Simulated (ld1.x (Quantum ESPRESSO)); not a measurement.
# An ultrasoft potential for carbon, from input to tests

Aim: build the potential from the settings below, then test how well it stands in for the atom: other configurations, scattering, ghost states and the plane-wave cutoff that it needs.

The numbers are computed with ld1.x (Quantum ESPRESSO) 7.5 (PBEsol, scalar-relativistic, spin-unpolarised reference atom).

## (1) The design

Typed settings, in words:

```json
{
  "element": "carbon (C, Z = 6)",
  "type": "ultrasoft",
  "frozen core": "[He]",
  "valence charge": "4",
  "reference configuration": "2s2 2p2",
  "partial waves": "2s (bound): rcut 0.90, rcutus 1.15 bohr; 2s channel at 0.4 Ry: rcut 0.90, rcutus 1.15 bohr; 2p (bound): rcut 2.30, rcutus 3.05 bohr; 2p channel at 0.2 Ry: rcut 2.30, rcutus 3.05 bohr; 3d channel at 0.2 Ry: rcut 2.45, rcutus 2.75 bohr; 3d channel at 2.45 Ry: rcut 2.45, rcutus 2.75 bohr",
  "local potential": "all-electron potential smoothed inside 1.05 bohr (lloc = -1)",
  "core correction": "Bessel-smoothed model core inside 0.65 bohr",
  "augmentation charge": "built from norm-conserving waves at rcut, not smoothed further"
}
```

## (2) The generation run

The input, C.in:

```
 &input
   title='C', zed=6., rel=1, dft='PBESOL', iswitch=3,
   config='[He] 2s2 2p2 3d-2',
   nld=3, rlderiv=3.30, eminld=-3.0, emaxld=5.0, deld=0.02
 /
 &inputp
   pseudotype=3, tm=.true., lloc=-1, rcloc=1.05,
   nlcc=.true., new_core_ps=.true., rcore=0.65,
   file_pseudopw='C.UPF', file_wfcaegen='ae.wfc', file_wfcncgen='nc.wfc', file_beta='beta', file_chi='chi', file_wfcusgen='us.wfc'
 /
6
2S  1  0   2.00   0.00  0.90  1.15  0.0
2S  1  0   0.00   0.40  0.90  1.15  0.0
2P  2  1   2.00   0.00  2.30  3.05  0.0
2P  2  1   0.00   0.20  2.30  3.05  0.0
3D  3  2  -2.00   0.20  2.45  2.75  0.0
3D  3  2  -2.00   2.45  2.45  2.75  0.0
 &test
   configts(1)='2s2 2p2'
 /
```

Run with:

```bash
$ ld1.x < C.in > C.out
```

What the program wrote to C.out (without the banner and most projector matrices):

```text
     Program LD1 v.7.5
     --------------------------- All-electron run ----------------------------

     C
     scalar relativistic calculation

     atomic number is  6.00
     dft =PBESOL   lsd =0 sic =0 latt =0  beta=0.20 tr2=1.0E-14
     Exchange-correlation= PBESOL
                           (   1   4  10   8   0   0   0)
     mesh =1073 r(mesh) = 100.30751 a.u. xmin = -7.00 dx = 0.01250
     1 Ry =  13.60569312 eV, c = 137.03599908

     n l     nl                  e(Ry)          e(Ha)          e(eV)
     1 0     1S 1( 2.00)       -19.9949        -9.9975      -272.0447
     2 0     2S 1( 2.00)        -1.0031        -0.5016       -13.6482
     2 1     2P 1( 2.00)        -0.3847        -0.1923        -5.2335

     final scf error:  2.0E-15 reached in  33 iterations

     Etot =     -75.186894 Ry,     -37.593447 Ha,   -1022.969813 eV

     Ekin =      74.940606 Ry,      37.470303 Ha,    1019.618881 eV
     Encl =    -175.649089 Ry,     -87.824544 Ha,   -2389.827600 eV
     Eh   =      35.311091 Ry,      17.655545 Ha,     480.431861 eV
     Exc  =      -9.789502 Ry,      -4.894751 Ha,    -133.192956 eV

     normalization and overlap integrals

     s(1S/1S) =  1.000000  <r> =   0.2713  <r2> =    0.0998  r(max) =   0.1752
     s(2S/2S) =  1.000000  <r> =   1.5764  <r2> =    3.0088  r(max) =   1.2162
     s(2P/2P) =  1.000000  <r> =   1.7996  <r2> =    4.2490  r(max) =   1.2011

     ------------------------ End of All-electron run ------------------------

     --------------------- Generating US pseudopotential ---------------------

      Generating local potential from pseudized AE potential:
      Matching radius rcloc =   1.0500

      Local pseudo, rcloc= 1.060 Estimated cut-off energy=    21.18 Ry

      Computing core charge for nlcc:

       r > 0.65 : true rho core
      Core charge pseudized with two Bessel functions
      Integrated core pseudo-charge :   0.75

      Wfc   2S  rcut= 0.890  Using Troullier-Martins method
      Wfc-us  2S rcutus= 1.143  Estimated cut-off energy=    33.55 Ry

      Wfc   2S  rcut= 0.890  Using Troullier-Martins method
      Wfc-us  2S rcutus= 1.143  Estimated cut-off energy=    35.97 Ry

      Wfc   2P  rcut= 2.301  Using Troullier-Martins method
      Wfc-us  2P rcutus= 3.029  Estimated cut-off energy=     8.87 Ry

      Wfc   2P  rcut= 2.301  Using Troullier-Martins method
      Wfc-us  2P rcutus= 3.029  Estimated cut-off energy=    17.13 Ry

      Wfc   3D  rcut= 2.480  Using Troullier-Martins method
      Wfc-us  3D rcutus= 2.741  Estimated cut-off energy=    13.70 Ry

      Wfc   3D  rcut= 2.480  Using Troullier-Martins method
      Wfc-us  3D rcutus= 2.741  Estimated cut-off energy=    19.56 Ry

     ------------------- End of pseudopotential generation -------------------

     [... the all-electron block is printed once more ...]


     Computing logarithmic derivative in   3.28547
     Computing logarithmic derivative in   3.28547
     Computing the partial wave expansion
     R is outside the sphere for l=    0 j= 0.00
     R is outside the sphere for l=    0 j= 0.00
     R is outside the sphere for l=    1 j= 0.00
     R is outside the sphere for l=    1 j= 0.00
     R is outside the sphere for l=    2 j= 0.00
     R is outside the sphere for l=    2 j= 0.00

     ---------------------- Testing the pseudopotential ----------------------

     C
     scalar relativistic calculation

     atomic number is  6.00   valence charge is  4.00
     dft =PBESOL   lsd =0 sic =0 latt =0  beta=0.20 tr2=1.0E-14
     mesh =1073 r(mesh) = 100.30751 xmin = -7.00 dx = 0.01250

     n l     nl             e AE (Ry)        e PS (Ry)    De AE-PS (Ry)
     1 0     2S   1( 2.00)       -1.00312       -1.00313        0.00001
     2 1     2P   1( 2.00)       -0.38465       -0.38465        0.00000

     eps = 1.1E-15  iter =  3

     Etot =     -75.186894 Ry,     -37.593447 Ha,   -1022.969813 eV
     Etotps =   -11.888779 Ry,      -5.944390 Ha,    -161.755080 eV

     Ekin =       2.983494 Ry,       1.491747 Ha,      40.592505 eV
     Encl =     -23.137840 Ry,     -11.568920 Ha,    -314.806350 eV
     Ehrt =       8.652160 Ry,       4.326080 Ha,     117.718631 eV
     Ecxc =      -4.127287 Ry,      -2.063644 Ha,     -56.154603 eV
     (Ecc =      -1.251667 Ry,      -0.625833 Ha,     -17.029791 eV)
     Epseu=       3.740694 Ry,       1.870347 Ha,      50.894738 eV

     ---------------------- End of pseudopotential test ----------------------
```

Run time: 0.93 s. Hardware: 1 thread of Neoverse-V2, shared host. This counts the later configuration tests of the new file too.

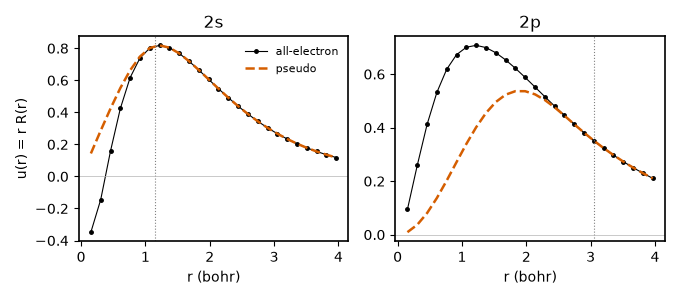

Bound waves of the atom and their pseudo partners (2s, 2p), with the matching radii dotted. The curves join 26 sampled radii.

## (3) Transferability test

The input, C.test.in:

```
 &input
   title='C', zed=6., rel=1, dft='PBESOL', iswitch=2,
   config='[He] 2s2 2p2 3d-2'
 /
 &test
   file_pseudo='C.UPF', nconf=8,
   configts(1)='2s2 2p2',
   configts(2)='2s2 2p1',
   configts(3)='2s2 2p0',
   configts(4)='2s1 2p0',
   configts(5)='2s2 2p2.3',
   configts(6)='2s0 2p4',
   configts(7)='2s2 2p1.5',
   configts(8)='2s1 2p2'
 /
```

Run with:

```bash
$ ld1.x < C.test.in > C.test.out
```

C.test.out, the pseudopotential blocks, each with the warnings that came before it:

```text
     ---------------------- Testing the pseudopotential ----------------------

     C
     scalar relativistic calculation

     atomic number is  6.00   valence charge is  4.00
     dft =PBESOL   lsd =0 sic =0 latt =0  beta=0.20 tr2=1.0E-14
     mesh =1073 r(mesh) = 100.30751 xmin = -7.00 dx = 0.01250

     n l     nl             e AE (Ry)        e PS (Ry)    De AE-PS (Ry)
     1 0     2S   1( 2.00)       -1.00312       -1.00313        0.00001
     2 1     2P   1( 2.00)       -0.38465       -0.38465        0.00000

     eps = 1.1E-15  iter =  3

     Etot =     -75.186895 Ry,     -37.593447 Ha,   -1022.969814 eV
     Etotps =   -11.888779 Ry,      -5.944390 Ha,    -161.755080 eV

     Ekin =       2.983494 Ry,       1.491747 Ha,      40.592505 eV
     Encl =     -23.137840 Ry,     -11.568920 Ha,    -314.806350 eV
     Ehrt =       8.652160 Ry,       4.326080 Ha,     117.718631 eV
     Ecxc =      -4.127287 Ry,      -2.063644 Ha,     -56.154603 eV
     (Ecc =      -1.251667 Ry,      -0.625833 Ha,     -17.029791 eV)
     Epseu=       3.740694 Ry,       1.870347 Ha,      50.894738 eV

     ---------------------- End of pseudopotential test ----------------------

     Warning: n=2, l=1 expected 0 nodes, found 1
     ---------------------- Testing the pseudopotential ----------------------

     C
     [...]
     n l     nl             e AE (Ry)        e PS (Ry)    De AE-PS (Ry)
     1 0     2S   1( 2.00)       -1.88303       -1.90414        0.02111  !
     2 1     2P   1( 1.00)       -1.24262       -1.24345        0.00084

     eps = 1.7E-15  iter = 29

     Etot =     -74.393944 Ry,     -37.196972 Ha,   -1012.181172 eV
     Etotps =   -11.085592 Ry,      -5.542796 Ha,    -150.827158 eV
     dEtot_ae =       0.792950 Ry
     dEtot_ps =       0.803187 Ry,   Delta E=      -0.010237 Ry

     [...]
     ---------------------- End of pseudopotential test ----------------------

     ---------------------- Testing the pseudopotential ----------------------

     C
     [...]
     n l     nl             e AE (Ry)        e PS (Ry)    De AE-PS (Ry)
     1 0     2S   1( 2.00)       -2.95303       -2.92714       -0.02588  !
     2 1     2P   1( 0.00)       -2.32081       -2.26982       -0.05099  !

     eps = 6.0E-17  iter =  7

     Etot =     -72.628609 Ry,     -36.314305 Ha,    -988.162571 eV
     Etotps =    -9.361232 Ry,      -4.680616 Ha,    -127.366048 eV
     dEtot_ae =       2.558285 Ry
     dEtot_ps =       2.527547 Ry,   Delta E=       0.030738 Ry

     [...]
     ---------------------- End of pseudopotential test ----------------------

     ---------------------- Testing the pseudopotential ----------------------

     C
     [...]
     n l     nl             e AE (Ry)        e PS (Ry)    De AE-PS (Ry)
     1 0     2S   1( 1.00)       -4.10371       -4.06568       -0.03804  !
     2 1     2P   1( 0.00)       -3.51170       -3.51010       -0.00160

     eps = 3.3E-16  iter =  7

     Etot =     -69.103328 Ry,     -34.551664 Ha,    -940.198681 eV
     Etotps =    -5.867649 Ry,      -2.933825 Ha,     -79.833434 eV
     dEtot_ae =       6.083566 Ry
     dEtot_ps =       6.021130 Ry,   Delta E=       0.062436 Ry

     [...]
     ---------------------- End of pseudopotential test ----------------------

     ---------------------- Testing the pseudopotential ----------------------

     C
     [...]
     n l     nl             e AE (Ry)        e PS (Ry)    De AE-PS (Ry)
     1 0     2S   1( 2.00)       -0.78843       -0.77768       -0.01075  !
     2 1     2P   1( 2.30)       -0.18085       -0.17145       -0.00939  !

     eps = 3.0E-15  iter =  9

     Etot =     -75.270981 Ry,     -37.635490 Ha,   -1024.113863 eV
     Etotps =   -11.971408 Ry,      -5.985704 Ha,    -162.879298 eV
     dEtot_ae =      -0.084086 Ry
     dEtot_ps =      -0.082629 Ry,   Delta E=      -0.001458 Ry

     [...]
     ---------------------- End of pseudopotential test ----------------------

     ---------------------- Testing the pseudopotential ----------------------

     C
     [...]
     n l     nl             e AE (Ry)        e PS (Ry)    De AE-PS (Ry)
     1 0     2S   1( 0.00)       -1.06630       -1.08795        0.02165  !
     2 1     2P   1( 4.00)       -0.44496       -0.46233        0.01737  !

     eps = 5.4E-15  iter = 18

     Etot =     -73.946776 Ry,     -36.973388 Ha,   -1006.097138 eV
     Etotps =   -10.644620 Ry,      -5.322310 Ha,    -144.827440 eV
     dEtot_ae =       1.240119 Ry
     dEtot_ps =       1.244159 Ry,   Delta E=      -0.004040 Ry

     [...]
     ---------------------- End of pseudopotential test ----------------------

     ---------------------- Testing the pseudopotential ----------------------

     C
     [...]
     n l     nl             e AE (Ry)        e PS (Ry)    De AE-PS (Ry)
     1 0     2S   1( 2.00)       -1.41543       -1.43270        0.01727  !
     2 1     2P   1( 1.50)       -0.78268       -0.79399        0.01131  !

     eps = 5.1E-15  iter = 20

     Etot =     -74.897854 Ry,     -37.448927 Ha,   -1019.037222 eV
     Etotps =   -11.596338 Ry,      -5.798169 Ha,    -157.776219 eV
     dEtot_ae =       0.289040 Ry
     dEtot_ps =       0.292441 Ry,   Delta E=      -0.003401 Ry

     [...]
     ---------------------- End of pseudopotential test ----------------------

     ---------------------- Testing the pseudopotential ----------------------

     C
     [...]
     n l     nl             e AE (Ry)        e PS (Ry)    De AE-PS (Ry)
     1 0     2S   1( 1.00)       -1.89098       -1.95057        0.05959  !
     2 1     2P   1( 2.00)       -1.25063       -1.28686        0.03623  !

     eps = 4.6E-15  iter = 31

     Etot =     -73.753535 Ry,     -36.876768 Ha,   -1003.467967 eV
     Etotps =   -10.423415 Ry,      -5.211708 Ha,    -141.817790 eV
     dEtot_ae =       1.433359 Ry
     dEtot_ps =       1.465364 Ry,   Delta E=      -0.032005 Ry

     [...]
     ---------------------- End of pseudopotential test ----------------------
```

Excitation and ionisation energies from 2s2 2p2, with the error of the potential. A star marks tests that logged a warning.

| valence configuration | charge | ΔE all-electron (eV) | error AE − PS (meV) |
| --- | --- | --- | --- |
| 2s2 2p1 * | +1 | 10.789 | -139 |
| 2s2 2p0 | +2 | 34.807 | +418 |
| 2s1 2p0 | +3 | 82.771 | +849 |
| 2s2 2p2.3 | -0.3 | -1.144 | -20 |
| 2s0 2p4 | 0 | 16.873 | -55 |
| 2s2 2p1.5 | +0.5 | 3.933 | -46 |
| 2s1 2p2 | +1 | 19.502 | -435 |

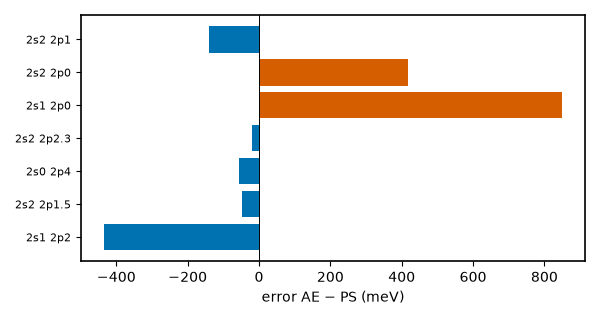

Error of the potential in each test configuration.

## (4) Does it scatter like the atom?

Taken from the files of the generation run. The phase is arctan(r·u′/u) with u = r·R, unwrapped, with energies in Ry. A pole is an energy at which the radial function vanishes at the test radius. The pseudo phase is shifted by a multiple of π to meet the all-electron one at the reference energy. Levels narrower than the energy grid can be missing from the poles. Left out: p, where the overlap operator is not positive , so their phases aren't trusted. The last column is the largest difference on the grid between −1 and +1 Ry.

```tsv
channel	radius (bohr)	reference (Ry)	poles AE	poles PS	window around the reference with phases within 0.05 rad (Ry)	largest difference near zero (rad)
s	3.29	-1.00	-0.91, 2.48	-0.91, 2.48	the whole range	0.000
d	3.29	0.20	1.96	1.96, 2.55	below 2.5	0.001
```

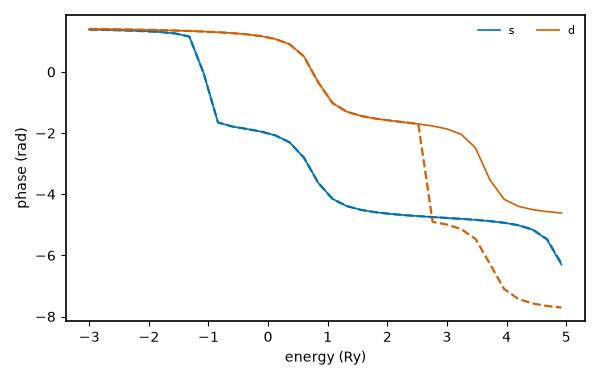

Phases by channel: all-electron solid, pseudo dashed.

## (5) Plane-wave convergence, by spherical Bessel functions

A separate test, outside the generator: the pseudo-atom's Hamiltonian at the reference potential is diagonalised in spherical Bessel functions j_l(qr) that vanish at 20 bohr, with q² up to the cutoff.

No cutoffs are read. The overlap operator is not positive in p (lowest eigenvalue -4.270), so the test is not defined there. The ghost test is not conclusive.

## (6) What came out

| quantity | value |
| --- | --- |
| cutoffs | not determined |
| bound ghosts | not determined |
| largest test error (AE − PS) | +849 meV, for 2s1 2p0 |
| largest phase difference near zero energy, channels read | 0.001 rad |
| lowest eigenvalue of the overlap (Bessel basis) | -4.270 (p) |

**Reading.** The overlap operator is not positive definite in p, so a plane-wave run would break down once the basis is large enough. By total energies transferability is poor: the largest error is 849 meV on 82.8 eV, for 2s1 2p0. That test lies far up in energy; among those under 40 eV, nearer to bonding, the largest error is 435 meV. No cutoffs are read. Ghosts could not be judged. Near zero energy the phases of the channels with partial waves that could be evaluated agree within 0.001 rad. These are tests on the free atom; a crystal test is still owed.
